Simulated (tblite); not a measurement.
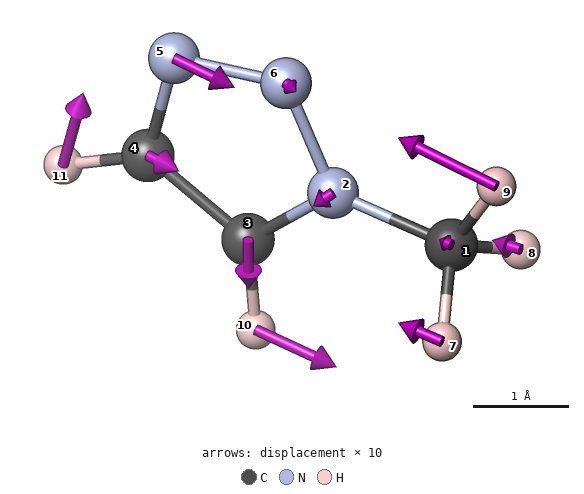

A relaxation of C3H5N3. The starting structure is drawn; purple arrows show the displacements, magnified 10 times. The two geometries are superimposed by the best rigid fit.

The picture is a ball-and-stick view, seen at a tilt.

The calculation used GFN2-xTB geometry optimisation, gas phase (tblite 0.8.0). 

Atoms of which element are displaced furthest, and by how much?

Answer. Hydrogen: up to 0.12 Å, against 0.07 Å for nitrogen.

What happened in the run?

Answer. H9 moves most after the best rigid fit: 0.12 Å. By element the largest moves are H 0.12 Å, N 0.07 Å, C 0.06 Å. Among the contacts that change: N5–N6 1.330 → 1.278 Å, C1–H9 1.120 → 1.088 Å, C3–H10 1.100 → 1.069 Å, N2–C3 1.332 → 1.352 Å. Among the angles between lasting bonds that change: C4–C3–H10 124.5° → 132.9°, N2–C3–C4 109.2° → 104.1°, N2–C1–H9 112.4° → 107.7°. After 23 geometry steps the energy has fallen by 0.269 eV. The run took 0.08 s on 1 thread of Arm Neoverse V1, with other jobs on the host.
